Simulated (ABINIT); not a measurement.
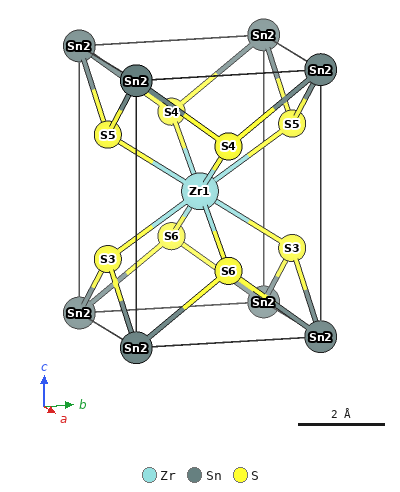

**Figure 1.** The structure as given in the input (ball-and-stick view of the cell of the calculation, seen slightly off an axis; atoms are numbered from 1 in the order of the input). An atom can appear more than once, as a periodic image.

**Geometry relaxation, with input and output: ZrSnS4 (part 1 of 4)**

- system: ZrSnS4 (Cmmm, 6 atoms in the cell)
- method: Kohn-Sham DFT of a periodic cell, PBE, JTH PAW PBE v2.0, no spin polarisation (ABINIT 10.8.3)

The structure was built on a prototype by a generator; it need not be a known phase. The geometry was changed: shear strain of -1 %.

### Input file
```
# Pseudopotentials
pp_dirpath "./"
pseudos "Zr.GGA_PBE-JTH.xml, Sn.GGA_PBE-JTH.xml, S.GGA_PBE-JTH.xml"

# Structure
acell 4.5104163791 4.5104163791 6.33758 Angstrom
rprim
     0.9999875002    -0.0049999375     0.0000000000
    -0.0049999375     0.9999875002     0.0000000000
     0.0000000000     0.0000000000     1.0000000000
ntypat 3
znucl 40 50 16
natom 6
typat 1 2 3 3 3 3
xred
     0.5000000000     0.5000000000     0.5000000000
     0.0000000000     0.0000000000     0.0000000000
     0.5000000000     0.0000000000     0.2669100000
     0.0000000000     0.5000000000     0.7330900000
     0.5000000000     0.0000000000     0.7330900000
     0.0000000000     0.5000000000     0.2669100000
chkprim 0
chksymtnons 0
tolsym 1.0e-6

# Plane-wave basis
ecut 22.0
pawecutdg 44.0
pawxcdev 0

# k points
kptopt 1
ngkpt 4 4 3
nshiftk 1
shiftk 0.0 0.0 0.0

# Exchange and correlation
ixc 11

# Bands and occupations
nband 30
occopt 3
tsmear 0.05 eV

# SCF cycle
nstep 100
tolvrs 1.0e-9

# Output
iomode 3
prtwf 0
prtden 0
prteig 0
prtebands 0
enunit 2

# Relaxation
ionmov 22
ntime 60
tolmxf 5.0e-5
```

Launched with:
```bash
mpirun --bind-to none -np 4 abinit run.abi > log 2>&1
```

### Output
```
.Version 10.8.3 of ABINIT
 Symmetries : space group Cm m m (# 65); Bravais oC (1-face-center ortho.)
================================================================================
 Values of the parameters that define the memory need of the present run
     intxc =       0    ionmov =      22      iscf =      17    lmnmax =      18
     lnmax =       6     mgfft =      54  mpssoang =       3    mqgrid =    3577
     natom =       6  nloc_mem =       2    nspden =       1   nspinor =       1
    nsppol =       1      nsym =       8    n1xccc =       1    ntypat =       3
    occopt =       3   xclevel =       2
       mpw =        4326          nfft =       69984          nkpt =          14
Pmy_natom=         2
 PAW method is used; the additional fine FFT grid is defined by:
   mgfftf=        72    nfftf =    209952
================================================================================
================================================================================

--------------------------------------------------------------------------------
------------- Echo of variables that govern the present computation ------------
--------------------------------------------------------------------------------
 -outvars: echo values of preprocessed input variables --------
            acell      8.5234516703E+00  8.5234516703E+00  1.1976290501E+01 Bohr
              amu      9.12240000E+01  1.18710000E+02  3.20660000E+01
          chkprim           0
      chksymtnons           0
             ecut      2.20000000E+01 Hartree
           enunit           2
           ionmov          22
              ixc          11
         kptrlatt        4    0    0      0    4    0      0    0    3
          kptrlen      3.40938067E+01
            natom           6
            nband          30
            ngfft          36      36      54
          ngfftdg          54      54      72
             nkpt          14
            nstep         100
             nsym           8
            ntime          60
           ntypat           3
           occopt           3
        pawecutdg      4.40000000E+01 Hartree
         pawxcdev           0
           prtden           0
        prtebands           0
           prteig           0
            prtwf           0
            rprim      9.9998750020E-01 -4.9999375000E-03  0.0000000000E+00
                      -4.9999375000E-03  9.9998750020E-01  0.0000000000E+00
                       0.0000000000E+00  0.0000000000E+00  1.0000000000E+00
          spgroup          65
           tolsym      1.00000000E-06
           tolvrs      1.00000000E-09
           tsmear      1.83746611E-03 Hartree
            typat      1  2  3  3  3  3
           useylm           1
           xangst      2.2439040999E+00  2.2439040999E+00  3.1687900000E+00
                       0.0000000000E+00  0.0000000000E+00  0.0000000000E+00
                       2.2551799999E+00 -1.1275899997E-02  1.6915634778E+00
                      -1.1275899997E-02  2.2551799999E+00  4.6460165222E+00
                       2.2551799999E+00 -1.1275899997E-02  4.6460165222E+00
                      -1.1275899997E-02  2.2551799999E+00  1.6915634778E+00
            xcart      4.2403642016E+00  4.2403642016E+00  5.9881452505E+00
                       0.0000000000E+00  0.0000000000E+00  0.0000000000E+00
                       4.2616725644E+00 -2.1308362818E-02  3.1965916976E+00
                      -2.1308362818E-02  4.2616725644E+00  8.7796988034E+00
                       4.2616725644E+00 -2.1308362818E-02  8.7796988034E+00
                      -2.1308362818E-02  4.2616725644E+00  3.1965916976E+00
             xred      5.0000000000E-01  5.0000000000E-01  5.0000000000E-01
                       0.0000000000E+00  0.0000000000E+00  0.0000000000E+00
                       5.0000000000E-01 -1.0941367723E-19  2.6691000000E-01
                      -1.3052506503E-19  5.0000000000E-01  7.3309000000E-01
                       5.0000000000E-01 -1.0941367723E-19  7.3309000000E-01
                      -1.3052506503E-19  5.0000000000E-01  2.6691000000E-01
            znucl       40.00000   50.00000   16.00000

================================================================================

 chkinp: Checking input parameters for consistency.

================================================================================
== DATASET  1 ==================================================================

--- !DatasetInfo
iteration_state: {dtset: 1, }
dimensions: {natom: 6, nkpt: 14, mband: 30, nsppol: 1, nspinor: 1, nspden: 1, mpw: 4326, }
cutoff_energies: {ecut:  22.0, pawecutdg:  44.0, }
electrons: {nelect:   5.00000000E+01, charge:   0.00000000E+00, occopt:   3.00000000E+00, tsmear:   1.83746611E-03, }
meta: {optdriver: 0, ionmov: 22, optcell: 0, iscf: 17, paral_kgb: 0, }
...

 Exchange-correlation functional for the present dataset will be:
  GGA: Perdew-Burke-Ernzerhof functional - ixc=11
  J.P.Perdew, K.Burke, M.Ernzerhof, PRL 77, 3865 (1996)

 Real(R)+Recip(G) space primitive vectors, cartesian coordinates (Bohr,Bohr^-1):
 R(1)=  8.5233451 -0.0426167  0.0000000  G(1)=  0.1173278  0.0005866  0.0000000
 R(2)= -0.0426167  8.5233451  0.0000000  G(2)=  0.0005866  0.1173278  0.0000000
 R(3)=  0.0000000  0.0000000 11.9762905  G(3)=  0.0000000  0.0000000  0.0834983
 Unit cell volume ucvol=  8.7002476E+02 bohr^3
 Angles (23,13,12)=  9.00000000E+01  9.00000000E+01  9.05729530E+01 degrees

 Coarse grid specifications (used for wave-functions):

 getcut: wavevector=  0.0000  0.0000  0.0000  ngfft=  36  36  54
         ecut(hartree)=     22.000   => boxcut(ratio)=   2.00047

 Fine grid specifications (used for densities):

 getcut: wavevector=  0.0000  0.0000  0.0000  ngfft=  54  54  72
         ecut(hartree)=     44.000   => boxcut(ratio)=   2.01335

--- Pseudopotential description ------------------------------------------------
- pspini: atom type   1  psp file is ./Zr.GGA_PBE-JTH.xml
 Pseudopotential format is: paw10
 basis_size (lnmax)=  6 (lmn_size= 18), orbitals=   0   0   1   1   2   2
 Spheres core radius: rc_sph= 2.22030268
 Shapefunction is BESSEL type: shapef(r,l)=aa(1,l)*jl(q(1,l)*r)+aa(2,l)*jl(q(2,l)*r)
 Radius for shape functions =  2.22030268
 Compensation charge density is not taken into account in XC energy/potential

- pspini: atom type   2  psp file is ./Sn.GGA_PBE-JTH.xml
 Pseudopotential format is: paw10
 basis_size (lnmax)=  6 (lmn_size= 18), orbitals=   0   0   1   1   2   2
 Spheres core radius: rc_sph= 2.51086398
 Shapefunction is BESSEL type: shapef(r,l)=aa(1,l)*jl(q(1,l)*r)+aa(2,l)*jl(q(2,l)*r)
 Radius for shape functions =  1.40702157
 Compensation charge density is not taken into account in XC energy/potential

- pspini: atom type   3  psp file is ./S.GGA_PBE-JTH.xml
 Pseudopotential format is: paw10
 basis_size (lnmax)=  4 (lmn_size=  8), orbitals=   0   0   1   1
 Spheres core radius: rc_sph= 1.90380259
 Shapefunction is SIN type: shapef(r)=[sin(pi*r/rshp)/(pi*r/rshp)]**2
 Radius for shape functions =  1.40128485
 Compensation charge density is not taken into account in XC energy/potential

   2.71300196E+03                                ecore*ucvol(ha*bohr**3)
--------------------------------------------------------------------------------

================================================================================

=== [ionmov=22] Limited-memory Broyden-Fletcher-Goldfarb-Shanno method
================================================================================

--- Iteration: ( 1/60) Internal Cycle: (1/1)
--------------------------------------------------------------------------------

---SELF-CONSISTENT-FIELD CONVERGENCE--------------------------------------------

--- !BeginCycle
iteration_state: {dtset: 1, itime: 1, icycle: 1, }
solver: {iscf: 17, nstep: 100, nline: 4, wfoptalg: 10, }
tolerances: {tolvrs: 1.00E-09, }
...

     iter   Etot(hartree)      deltaE(h)  residm     nres2
 ETOT  1  -158.42612106324    -1.584E+02 1.861E-01 1.444E+01
 ETOT  2  -158.66054365919    -2.344E-01 4.425E-02 2.511E+00
 ETOT  3  -158.66122902123    -6.854E-04 1.523E-02 6.457E-01
 ETOT  4  -158.66145251476    -2.235E-04 8.966E-03 1.331E-02
 ETOT  5  -158.66153657823    -8.406E-05 4.596E-03 4.190E-03
 ETOT  6  -158.66159567739    -5.910E-05 2.026E-03 6.378E-04
 ETOT  7  -158.66160860121    -1.292E-05 9.512E-04 1.405E-04
 ETOT  8  -158.66161507714    -6.476E-06 1.143E-03 1.272E-05
 ETOT  9  -158.66161552745    -4.503E-07 5.684E-04 2.334E-06
 ETOT 10  -158.66161557109    -4.364E-08 6.155E-04 1.567E-07
 ETOT 11  -158.66161557644    -5.348E-09 5.002E-04 5.169E-08
 ETOT 12  -158.66161557809    -1.652E-09 4.091E-04 9.348E-09
 ETOT 13  -158.66161557824    -1.485E-10 4.095E-04 1.329E-09
 ETOT 14  -158.66161557828    -4.405E-11 3.246E-04 1.495E-10

 At SCF step   14       nres2   =  1.49E-10 < tolvrs=  1.00E-09 =>converged.

 Cartesian components of stress tensor (hartree/bohr^3)
  sigma(1 1)= -5.20775046E-06  sigma(3 2)=  0.00000000E+00
  sigma(2 2)= -5.20775046E-06  sigma(3 1)=  0.00000000E+00
  sigma(3 3)=  1.64596448E-05  sigma(2 1)= -1.48211162E-05

--- !ResultsGS
iteration_state: {dtset: 1, itime: 1, icycle: 1, }
comment   : Summary of ground state results
lattice_vectors:
- [  8.5233451,  -0.0426167,   0.0000000, ]
- [ -0.0426167,   8.5233451,   0.0000000, ]
- [  0.0000000,   0.0000000,  11.9762905, ]
lattice_lengths: [   8.52345,    8.52345,   11.97629, ]
lattice_angles: [ 90.000,  90.000,  90.573, ] # degrees, (23, 13, 12)
lattice_volume:   8.7002476E+02
convergence: {deltae: -4.405E-11, res2:  1.495E-10, residm:  3.246E-04, diffor: null, }
etotal    :  -1.58661616E+02
entropy   :   0.00000000E+00
fermie    :   2.41799063E-01
cartesian_stress_tensor: # hartree/bohr^3
- [ -5.20775046E-06,  -1.48211162E-05,   0.00000000E+00, ]
- [ -1.48211162E-05,  -5.20775046E-06,   0.00000000E+00, ]
- [  0.00000000E+00,   0.00000000E+00,   1.64596448E-05, ]
pressure_GPa:  -5.9275E-02
xred      :
- [  5.0000E-01,   5.0000E-01,   5.0000E-01, Zr]
- [  0.0000E+00,   0.0000E+00,   0.0000E+00, Sn]
- [  5.0000E-01,  -1.0941E-19,   2.6691E-01,  S]
- [ -1.3053E-19,   5.0000E-01,   7.3309E-01,  S]
- [  5.0000E-01,  -1.0941E-19,   7.3309E-01,  S]
- [ -1.3053E-19,   5.0000E-01,   2.6691E-01,  S]
cartesian_forces: # hartree/bohr
- [  9.97128924E-31,   1.97944900E-30,   7.22801448E-20, ]
- [  9.97128924E-31,   1.97944900E-30,   7.22801448E-20, ]
- [  9.82320079E-31,  -9.82320079E-31,  -1.89915891E-03, ]
- [ -1.97204458E-30,   4.83755617E-31,   1.89915891E-03, ]
- [  9.52702388E-31,  -6.90585824E-30,   1.89915891E-03, ]
- [ -1.95723573E-30,   3.44552470E-30,  -1.89915891E-03, ]
force_length_stats: {min:   7.22801448E-20, max:   1.89915891E-03, mean:   1.26610594E-03, }
...

 Integrated electronic density in atomic spheres:
 ------------------------------------------------
 Atom  Sphere_radius  Integrated_density
    1        2.22030          8.87263323
    2        2.51086         11.72872890
    3        1.90380          3.53841379
    4        1.90380          3.53841379
    5        1.90380          3.53841379
    6        1.90380          3.53841379

---OUTPUT-----------------------------------------------------------------------

 Cartesian coordinates (xcart) [bohr]
  4.24036420161533E+00  4.24036420161533E+00  5.98814525051532E+00
  0.00000000000000E+00  0.00000000000000E+00  0.00000000000000E+00
  4.26167256443323E+00 -2.13083628179044E-02  3.19659169763009E+00
 -2.13083628179044E-02  4.26167256443323E+00  8.77969880340055E+00
  4.26167256443323E+00 -2.13083628179044E-02  8.77969880340055E+00
 -2.13083628179044E-02  4.26167256443323E+00  3.19659169763009E+00
 Reduced coordinates (xred)
  5.00000000000000E-01  5.00000000000000E-01  5.00000000000000E-01
  0.00000000000000E+00  0.00000000000000E+00  0.00000000000000E+00
  5.00000000000000E-01 -1.09413677228946E-19  2.66910000000000E-01
 -1.30525065029096E-19  5.00000000000000E-01  7.33090000000000E-01
  5.00000000000000E-01 -1.09413677228946E-19  7.33090000000000E-01
 -1.30525065029096E-19  5.00000000000000E-01  2.66910000000000E-01
 Cartesian forces (fcart) [Ha/bohr]; max,rms= 1.89916E-03 8.95272E-04 (free atoms)
  9.97128924021799E-31  1.97944900264027E-30  7.22801448323670E-20
  9.97128924021799E-31  1.97944900264027E-30  7.22801448323670E-20
  9.82320078618467E-31 -9.82320078618467E-31 -1.89915890765903E-03
 -1.97204457993860E-30  4.83755616607568E-31  1.89915890765903E-03
  9.52702387811803E-31 -6.90585824113593E-30  1.89915890765903E-03
 -1.95723573453527E-30  3.44552469786630E-30 -1.89915890765903E-03
 Gradient of E wrt nuclear positions in reduced coordinates (gred)
 -8.41451632235746E-30 -1.68290326447149E-29 -8.65648011968995E-19
 -8.41451632235746E-30 -1.68290326447149E-29 -8.65648011968995E-19
 -8.41451632235746E-30  8.41451632235746E-30  2.27448787857446E-02
  1.68290326447149E-29 -4.20725816117873E-30 -2.27448787857446E-02
 -8.41451632235746E-30  5.89016142565022E-29 -2.27448787857446E-02
  1.68290326447149E-29 -2.94508071282511E-29  2.27448787857446E-02
 Total energy (etotal) [Ha]= -1.58661615578282E+02

--- Iteration: ( 2/60) Internal Cycle: (1/1)
--------------------------------------------------------------------------------

---SELF-CONSISTENT-FIELD CONVERGENCE--------------------------------------------

--- !BeginCycle
iteration_state: {dtset: 1, itime: 2, icycle: 1, }
solver: {iscf: 17, nstep: 100, nline: 4, wfoptalg: 10, }
tolerances: {tolvrs: 1.00E-09, }
...

     iter   Etot(hartree)      deltaE(h)  residm     nres2
 ETOT  1  -158.66163798602    -1.587E+02 2.457E-04 9.878E-04
 ETOT  2  -158.66163010683     7.879E-06 1.819E-04 1.318E-04
 ETOT  3  -158.66162954435     5.625E-07 1.721E-04 1.779E-05
 ETOT  4  -158.66162945914     8.520E-08 1.304E-04 2.946E-06
 ETOT  5  -158.66162945661     2.537E-09 1.228E-04 7.016E-07
 ETOT  6  -158.66162946190    -5.290E-09 9.214E-05 1.444E-07
 ETOT  7  -158.66162946568    -3.786E-09 8.658E-05 1.272E-08
 ETOT  8  -158.66162946613    -4.459E-10 6.457E-05 4.052E-09
 ETOT  9  -158.66162946616    -3.587E-11 6.070E-05 5.197E-10

 At SCF step    9       nres2   =  5.20E-10 < tolvrs=  1.00E-09 =>converged.

 Cartesian components of stress tensor (hartree/bohr^3)
  sigma(1 1)= -4.65579213E-06  sigma(3 2)=  0.00000000E+00
  sigma(2 2)= -4.65579213E-06  sigma(3 1)=  0.00000000E+00
  sigma(3 3)=  1.71945941E-05  sigma(2 1)= -1.50268294E-05

--- !ResultsGS
iteration_state: {dtset: 1, itime: 2, icycle: 1, }
comment   : Summary of ground state results
lattice_vectors:
- [  8.5233451,  -0.0426167,   0.0000000, ]
- [ -0.0426167,   8.5233451,   0.0000000, ]
- [  0.0000000,   0.0000000,  11.9762905, ]
lattice_lengths: [   8.52345,    8.52345,   11.97629, ]
lattice_angles: [ 90.000,  90.000,  90.573, ] # degrees, (23, 13, 12)
lattice_volume:   8.7002476E+02
convergence: {deltae: -3.587E-11, res2:  5.197E-10, residm:  6.070E-05, diffor: null, }
etotal    :  -1.58661629E+02
entropy   :   0.00000000E+00
fermie    :   2.41823675E-01
cartesian_stress_tensor: # hartree/bohr^3
- [ -4.65579213E-06,  -1.50268294E-05,   0.00000000E+00, ]
- [ -1.50268294E-05,  -4.65579213E-06,   0.00000000E+00, ]
- [  0.00000000E+00,   0.00000000E+00,   1.71945941E-05, ]
pressure_GPa:  -7.7309E-02
xred      :
- [  5.0000E-01,   5.0000E-01,   5.0000E-01, Zr]
- [  1.1584E-31,   2.3167E-31,   1.0067E-20, Sn]
- [  5.0000E-01,  -1.0941E-19,   2.6675E-01,  S]
- [ -1.3053E-19,   5.0000E-01,   7.3325E-01,  S]
- [  5.0000E-01,  -1.0941E-19,   7.3325E-01,  S]
- [ -1.3053E-19,   5.0000E-01,   2.6675E-01,  S]
cartesian_forces: # hartree/bohr
- [ -0.00000000E+00,  -3.73679590E-45,  -0.00000000E+00, ]
- [ -0.00000000E+00,  -3.73679590E-45,  -0.00000000E+00, ]
- [ -4.73883053E-31,  -9.47766106E-29,  -1.75600667E-03, ]
- [ -1.90134468E-28,  -1.17197203E-28,   1.75600667E-03, ]
- [  4.73883053E-31,   9.47766106E-29,   1.75600667E-03, ]
- [  1.90134468E-28,   1.17197203E-28,  -1.75600667E-03, ]
force_length_stats: {min:   3.73679590E-45, max:   1.75600667E-03, mean:   1.17067112E-03, }
...

 Integrated electronic density in atomic spheres:
 ------------------------------------------------
 Atom  Sphere_radius  Integrated_density
    1        2.22030          8.87217622
    2        2.51086         11.72885372
    3        1.90380          3.53848463
    4        1.90380          3.53848463
    5        1.90380          3.53848463
    6        1.90380          3.53848463

---OUTPUT-----------------------------------------------------------------------
```

Time and hardware: the PBE relaxation behind this (6 atoms in its input) took 2.5 min on 4 MPI ranks of Arm Neoverse V2. The host was shared, so the time is rough.
